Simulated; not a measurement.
**AlNi: single-point calculation**

AlNi (P6₃/mmc, 4 atoms in the cell), computed with DFT PBE, scalar-relativistic, plane waves, PAW, spin-polarised.

The structure was made by swapping elements on the sites of another compound; it need not be a known phase. It belongs to a series of runs on one base structure; here: nickel arsenide type (P6_3/mmc, No. 194). Figures and captions count atoms from 1; the log counts them from 0 in places.

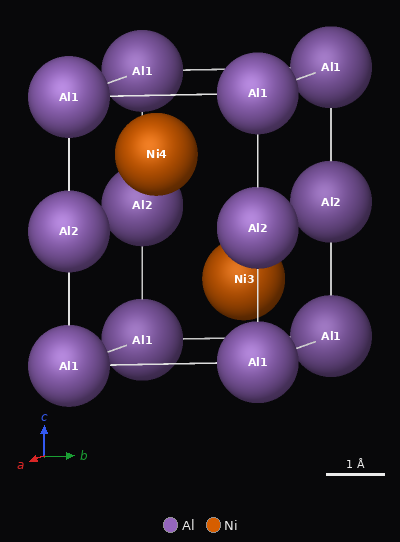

Fig. 1: The structure as given in the input (spheres-only view of the cell of the calculation, seen slightly off an axis; atoms are numbered from 1 in the order of the input).

**Input**
```yaml
crystal:
  lattice:
    - [3.3122426195, 0.0, 0.0]
    - [-1.6561213097, 2.8684862519, 0.0]
    - [0.0, 0.0, 4.7317755675]
  atoms:
    - { symbol: Al, position: [0.0, 0.0, 0.0] }
    - { symbol: Al, position: [0.0, 0.0, 0.5] }
    - { symbol: Ni, position: [0.3333333333, 0.6666666667, 0.25], spin: 2.0 }
    - { symbol: Ni, position: [0.6666666667, 0.3333333333, 0.75], spin: 2.0 }
basis:
  ecutwfc: 420
kpoints:
  mp_grid: { grid: [6, 6, 4] }
hamiltonian:
  xc: pbe
scf:
  occupations: { method: gaussian, width: 0.1 }
  lower_state_search: "off"
output:
  forces: true
  stress: true
  eigenvalues: true
  populations: true
magnetization:
  spin_polarized: true
```

Command:
```bash
dft run input.yaml --threads 1 --pin off --max-ram 2560MiB --backend cpu --events-out ev --progress --plain --runs-dir out
```

**Output**
```
Engine: dft, x86_64-unknown-linux-gnu
Pseudopotentials: kind: paw
Pseudopotential: Al, paw, valence charge 3, recommended cutoff 420 eV (normal), Al.paw
Pseudopotential: Ni, paw, valence charge 18, recommended cutoff 420 eV (normal), Ni.paw
Functional definition: PBE
  parameter kappa = 0.804
  parameter beta = 0.06672455060314922
  exchange = pbe_x(kappa = kappa, mu = beta*pi^2/3)
  correlation = pbe_c(beta = beta)
Crystal: 4 atoms, lattice volume = 44.957 Å³
Basis set: ecut = 420 eV, 915 PW (Γ), exchange–correlation on 48×48×64 points (8 copies of the dense FFT grid, shifted against one another)
Bands: 28, of which v1, the nominal top of the filled ones, is band 21 counted from 1 (20 counted from 0)
Symmetry: 24 space group operations
Space group: P63/mmc (ITA 194), of the structure as read, at distance tolerance 3.6e-5 Å
Magnetic group: BNS 194.263 (UNI 1493), of the structure as read, at distance tolerance 3.6e-5 Å
k-points: 21 of 144
Non-local potential: Al, projectors of the file, l = 0: 2, l = 1: 2, l = 2: 1
Non-local potential: Ni, projectors of the file, l = 0: 3, l = 1: 2, l = 2: 3, l = 3: 1
PAW form: soft (Blöchl's): semilocal exchange-correlation on the pseudo side does not see the compensation charge
PAW one-centre angular grid: Al, 110 points (default); XC on 64 Gauss nodes
PAW one-centre angular grid: Ni, 590 points (default); XC on 64 Gauss nodes
Initial density: superposition of atomic densities (chi_scale 0.1, normalization cell)
Starting moments: Σ|m| = 4 μB on 2 of 4 sites
Initial wavefunctions: pseudopotential atomic-orbital guess
Functional: x = pbe(κ = 0.804, μ = 0.2195149727645171), c = pbe(β = 0.06672455060314922)
SCF iter   1: F=—  HF=-12752.255386 eV  |F-HF|=—  |Δ(HF+E_count)|=         —  Δρ=2.04e-1 (↑1.08e-1 ↓2.04e-1)  dr2=3.85e0  dr2_m=9.84e0  M=0.583 μB ∫|m|=0.948 μB  β_m=0.30  ethr=3.10e-3  ⟨swp⟩=5.6  Hψ=4951  notcnv=0
preconditioner: auto → Kerker (q_TF=auto, 2.698 Å⁻¹)  [metal: Δε(μ)=0.063 eV  Ē_g=9.270 eV  σ=0.100 eV  W_gap=0.32  n_scr=22 (ndim 8)  ℏωp=28.2 eV  f_vac=0.000  D(μ)=2.18/eV (n_scr^D=22)]
spin=Collinear: Kerker preconditioning applied to the charge; magnetization (m = ρ↑ − ρ↓) channel mixes plain (no charge-response kernel on spin).
SCF iter   2: F=—  HF=-12751.870982 eV  |F-HF|=—  |Δ(HF+E_count)|=   3.84e-1  Δρ=1.49e-1 (↑1.49e-1 ↓1.39e-1)  dr2=3.54e-1  dr2_m=8.44e0  M=0.805 μB ∫|m|=1.201 μB  β_m=0.30  ethr=3.10e-3  ⟨swp⟩=2.1  Hψ=2141  notcnv=0  defer=68
Mixer restart at iter 2: flushing history
spin-set hold released at iteration 2 (the charge has settled, or the pull on large starting moments outlasts its swing): the magnetisation degrees of freedom join the quasi-Newton model from the next iteration; the mixer history was flushed
SCF iter   3: F=—  HF=-12752.288895 eV  |F-HF|=—  |Δ(HF+E_count)|=   4.18e-1  Δρ=1.29e-1 (↑1.06e-1 ↓1.29e-1)  dr2=5.38e-1  dr2_m=5.60e0  M=0.499 μB ∫|m|=0.918 μB  β_m=0.59  ethr=8.43e-4  ⟨swp⟩=2.1  Hψ=1690  notcnv=0  defer=68
SCF iter   4: F=—  HF=-12755.008093 eV  |F-HF|=—  |Δ(HF+E_count)|=    2.72e0  Δρ=1.27e-1 (↑1.27e-1 ↓1.11e-1)  dr2=1.49e1  dr2_m=2.66e-2  M=0.140 μB ∫|m|=0.278 μB  β_m=0.44  ethr=8.43e-4  ⟨swp⟩=3.7  Hψ=2953  notcnv=0  defer=69
SCF iter   5: F=—  HF=-12752.901910 eV  |F-HF|=—  |Δ(HF+E_count)|=    2.11e0  Δρ=1.85e-2 (↑6.56e-3 ↓1.85e-2)  dr2=8.41e-2  dr2_m=4.34e-2  M=-0.107 μB ∫|m|=0.107 μB  β_m=0.72  ethr=8.43e-4  ⟨swp⟩=3.0  Hψ=2861  notcnv=0  defer=68
SCF iter   6: F=—  HF=-12752.919662 eV  |F-HF|=—  |Δ(HF+E_count)|=   1.78e-2  Δρ=5.28e-3 (↑5.28e-3 ↓3.90e-3)  dr2=1.82e-2  dr2_m=9.43e-4  M=-0.019 μB ∫|m|=0.048 μB  β_m=0.86  ethr=2.00e-4  ⟨swp⟩=1.9  Hψ=1592  notcnv=0  defer=65
SCF iter   7: F=—  HF=-12752.920231 eV  |F-HF|=—  |Δ(HF+E_count)|=   5.69e-4  Δρ=1.01e-3 (↑1.01e-3 ↓4.71e-4)  dr2=6.81e-4  dr2_m=3.33e-5  M=-0.000 μB ∫|m|=0.005 μB  β_m=0.90  ethr=4.34e-5  ⟨swp⟩=1.5  Hψ=1415  notcnv=0  defer=65
SCF iter   8: F=—  HF=-12752.920211 eV  |F-HF|=—  |Δ(HF+E_count)|=   2.04e-5  Δρ=3.29e-4 (↑3.29e-4 ↓2.43e-4)  dr2=8.53e-5  dr2_m=1.30e-6  M=-0.001 μB ∫|m|=0.001 μB  β_m=0.95  ethr=1.62e-6  ⟨swp⟩=2.0  Hψ=1501  notcnv=0  defer=65
SCF iter   9: F=—  HF=-12752.920192 eV  |F-HF|=—  |Δ(HF+E_count)|=   1.90e-5  Δρ=1.66e-4 (↑1.35e-4 ↓1.66e-4)  dr2=2.56e-5  dr2_m=1.19e-7  M=-0.000 μB ∫|m|=0.000 μB  β_m=0.91  ethr=2.03e-7  ⟨swp⟩=1.0  Hψ=1117  notcnv=0  defer=65
SCF iter  10: F=—  HF=-12752.920188 eV  |F-HF|=—  |Δ(HF+E_count)|=   3.59e-6  Δρ=1.46e-5 (↑1.46e-5 ↓8.55e-6)  dr2=1.29e-7  dr2_m=2.06e-8  M=0.000 μB ∫|m|=0.000 μB  β_m=0.95  ethr=6.09e-8  ⟨swp⟩=2.2  Hψ=1488  notcnv=0  defer=65
iter 11 did not close the SCF: its close was put off for a magnetic moment that had not settled (scf_convergence_deferred on its scf_iter line)
SCF iter  11: F=-12752.920188 eV  HF=-12752.920188 eV  |F-HF|=2.79e-9  |Δ(HF+E_count)|=   2.93e-8  Δρ=3.66e-6 (↑3.66e-6 ↓2.92e-6)  dr2=1.06e-8  dr2_m=2.21e-9  M=0.000 μB ∫|m|=0.000 μB  β_m=0.98  ethr=2.38e-10  ⟨swp⟩=8.4  Hψ=5209  notcnv=0
iter 12 did not close the SCF: its close was put off for a magnetic moment that had not settled (scf_convergence_deferred on its scf_iter line)
SCF iter  12: F=-12752.920188 eV  HF=-12752.920188 eV  |F-HF|=6.11e-10  |Δ(HF+E_count)|=  9.90e-10  Δρ=1.16e-6 (↑1.16e-6 ↓5.38e-7)  dr2=8.38e-10  dr2_m=1.08e-10  M=-0.000 μB ∫|m|=0.000 μB  β_m=0.99  ethr=2.52e-11  ⟨swp⟩=2.0  Hψ=3333  notcnv=0
SCF iter  13: F=-12752.920188 eV  HF=-12752.920188 eV  |F-HF|=2.18e-11  |Δ(HF+E_count)|=  2.69e-10  Δρ=1.55e-7 (↑1.55e-7 ↓1.46e-7)  dr2=3.45e-11  dr2_m=7.51e-13  M=-0.000 μB ∫|m|=0.000 μB  ethr=1.99e-12  ⟨swp⟩=1.3  Hψ=2989  notcnv=0
WARN: the starting moments were not kept: the SCF closed with an absolute magnetisation of 1.2e-6 μB, where they sum to 4 μB in size (2 sites). That is at most 0.1 of that sum. Measured as dr2_m measures the in/out step, that magnetisation stands 1.9e-13 eV from none, at or under the dr2_threshold of 1.0e-7 eV: it is no larger than a step whose dr2_m would equal this threshold. The system may hold no moment; this SCF shows only that its start led to no more than that. To try another start: raise the starting moments (crystal.atoms[].spin, magnetization.per_species, magnetization.initial_magnetization, or on a non-collinear deck that types none of these the spinor_matrix: blocks that start its atoms; where the total moment is fixed, keep their sum and leave initial_magnetization as it is; typed ones take the place of any that the run laid by itself, positive ones on a crystal's lanthanoids without a Hubbard term where scf.initial_density.shell_occupations: [] is typed) or, if the notice of its spin-set hold's release reads "site moments contracting" or "site moments show no strong build", lengthen the hold (scf.mixing.spin_hold: { on: { confirm: 4 } }). Each may lead to a state that holds a moment. A second SCF, from the converged charge density, with the starting moments and any scf.initial_density.shell_occupations laid on it anew, would have followed, and was not run: the deck does not ask for one (magnetization.retry_lost_moments is false, the default). To let it run, set magnetization.retry_lost_moments: true and run the deck again, where that key's refused combinations let it; where memory then withholds it, that run's warning says so.
SCF 1 converged in 13 iterations: F = -12752.920188 eV  dr2 = 3.45e-11
  greatest PAW one-centre occupation: 1.001 electrons in one spin orbital (limit 2), on the Ni atom at site 3 (counted from 0), in its partial waves of l = 1
```

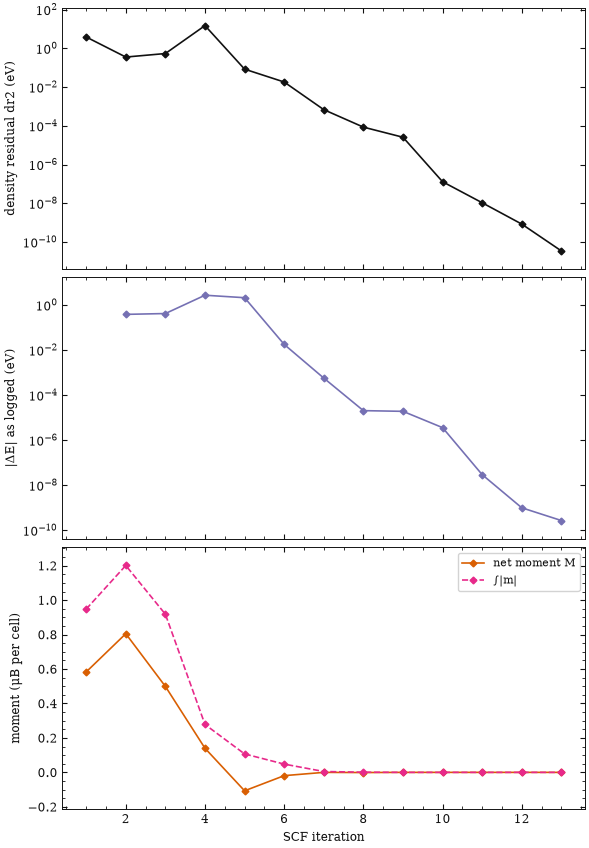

Fig. 2: Convergence of the self-consistent field: density residual dr2, size of the energy change and magnetic moment against the SCF iteration. The residual comes down, with one marked jump up, by a factor of about 30, at step 4. The net moment goes from 0.6 to 0.0 μB per cell, and ∫|m| falls to zero.

```
SCF converged after 13 iterations
Magnetization: -0.0000 μB (21.0000 up, 21.0000 down)
Absolute magnetization: 0.0000 μB (∫|ρ↑−ρ↓|, with the PAW one-centre terms)
Spin contamination: 0.0000 ħ² per cell (⟨S²⟩ above its minimum at these occupations)
Per-site moments (μB) at R_I (Å): [(-8.559530262296489e-8, 0.9275601591374174), (-8.559530271418647e-8, 0.9275601591374174), (-2.17488272603917e-7, 0.9275601591374174), (-2.1748827245749774e-7, 0.9275601591374174)]
Free energy (F): -12752.920188 eV
Harris-Foulkes:  -12752.920188 eV  (|F-HF|=2.18e-11)
Internal energy: -12752.910675 eV  (E = F + TS)
E sigma→0 (E₀):  -12752.915432 eV
Entropy (-TS):   -0.009513 eV (-2.378 meV/atom)
Fermi energy:    14.905963 eV
--- Per-component energies (eV) ---
  E_band       = -647.845030
  E_kinetic    = 637.147250
  E_local      = -8677.870223  (includes V_loc(G=0)·N_el)
  E_nonlocal   = 1303.965929
  E_hartree    = 3726.405719
  E_xc         = -256.440867
  E_vxc        = -286.135821  (∫ρ·V_xc dr)
  E_paw        = -4205.867427  (= ΣΔE_a)
  E_vpaw       = -1077.764653  (= ΣTr[D̂ρ^β])
  E_aug_tail   = 0.001127  (compensation charges beyond the density's cutoff)
  E_ewald      = -5280.252183
  E_smearing   = -0.009513  (= −TS)
  E_closure    = 0.000000  (closes the sum)
  Σ components = -12752.920188   (vs F -12752.920188, Δ=0.00e0)
--- Forces (eV/Å), atoms counted from 1 ---
  atom   1  Al     0.00000000    -0.00000000     0.00000000
  atom   2  Al     0.00000000    -0.00000000     0.00000000
  atom   3  Ni    -0.00000000     0.00000000     0.00000000
  atom   4  Ni     0.00000000    -0.00000000     0.00000000
  max |Σ_I F_I| component: 3.70e-17 eV/Å
--- Stress (GPa, compression-positive) ---
       43.838681       0.000000       0.000000
        0.000000      43.838681       0.000000
        0.000000       0.000000      66.030503
  P = ⅓ Tr σ = 51.2360 GPa (512.360 kbar)
--- Band table (eV; the first three rows and the last of 42) ---
  k-point 0 ↑: bands = ["-88.6784", "-88.6768", "-49.1707", "-49.1707", "-49.1652", "-49.1652", "-49.0170", "-48.9962", "3.4040", "8.5751", "10.2091", "11.4623", "11.4623", "11.9361", "11.9361", "12.0086", "12.0086", "12.3054", "12.7385", "12.7385", "14.3649", "20.9459", "20.9459", "21.3960", "21.3960", "22.2038", "25.9135", "25.9135"]
  k-point 1 ↑: bands = ["-88.6782", "-88.6770", "-49.1699", "-49.1699", "-49.1660", "-49.1660", "-49.0139", "-48.9992", "3.8260", "6.9442", "11.2031", "11.4143", "11.4143", "11.7511", "11.7511", "12.1939", "12.2360", "12.2360", "12.7547", "12.7547", "15.7111", "21.2119", "21.2119", "21.4679", "21.4679", "21.5253", "24.6557", "24.6557"]
  k-point 2 ↑: bands = ["-88.6776", "-88.6776", "-49.1679", "-49.1679", "-49.1679", "-49.1679", "-49.0066", "-49.0066", "5.0563", "5.0563", "11.4928", "11.4928", "11.4928", "11.4928", "11.8580", "11.8580", "12.5900", "12.5900", "12.5900", "12.5900", "18.8206", "18.8206", "21.5429", "21.5429", "21.5429", "21.5429", "24.6696", "24.6696"]
  k-point 20 ↓: bands = ["-88.6775", "-88.6775", "-49.1720", "-49.1720", "-49.1719", "-49.1719", "-49.0057", "-49.0057", "8.6681", "8.6681", "10.2282", "10.2282", "10.9668", "10.9668", "12.0874", "12.0874", "12.8291", "12.8291", "13.2296", "13.2296", "14.1275", "14.1275", "14.5436", "14.5436", "23.8180", "23.8180", "23.8704", "23.8704"]
--- Löwdin populations: 4 sites ---
  site symbol       q [e]    m [muB]
     0     Al      3.2379    -0.0000
     1     Al      3.2379    -0.0000
     2     Ni     17.6094    -0.0000
     3     Ni     17.6094    -0.0000
  spilling = 0.007270 (of n_electrons = 42.000000)
```

**File populations.tsv**
```
# site	symbol	l	j	q_up	q_dn
# orbitals = lowdin
# n_electrons = 42.000000
# spilling = 0.007270
0	Al	0_3S	-	0.467925	0.467925
0	Al	1_3P	-	1.151044	1.151044
1	Al	0_3S	-	0.467925	0.467925
1	Al	1_3P	-	1.151044	1.151044
2	Ni	0_3S	-	0.985681	0.985681
2	Ni	0_4S	-	0.283159	0.283159
2	Ni	1_3P	-	2.990483	2.990483
2	Ni	2_3D	-	4.545372	4.545372
3	Ni	0_3S	-	0.985681	0.985681
3	Ni	0_4S	-	0.283159	0.283159
3	Ni	1_3P	-	2.990483	2.990483
3	Ni	2_3D	-	4.545372	4.545372
```

**Key numbers**

```json
{"quantity": "outcome", "value": "converged"}
{"quantity": "space group (tolerance 0.01 Å)", "value": "P6₃/mmc (194)"}
{"quantity": "electrons treated", "value": "42"}
{"quantity": "free energy", "value": "−12752.9202 eV"}
{"quantity": "Fermi energy", "value": "14.906 eV"}
{"quantity": "gap on the k-point mesh", "value": "none (metallic)"}
{"quantity": "net moment of the cell", "value": "0.00 μB"}
{"quantity": "integrated absolute moment", "value": "0.00 μB"}
{"quantity": "pressure", "value": "51.24 GPa"}
{"quantity": "largest force (length of the vector)", "value": "under 0.001 eV/Å"}
{"quantity": "hardware", "value": "1 thread of an x86-64 CPU, shared host"}
{"quantity": "wall time", "value": "11 s"}
{"quantity": "peak memory", "value": "0.35 GiB"}
```

**Notes**

Warnings of the run: some starting moments were not kept. The cell is under a pressure of 51 GPa at this level, so it is not at its equilibrium volume.
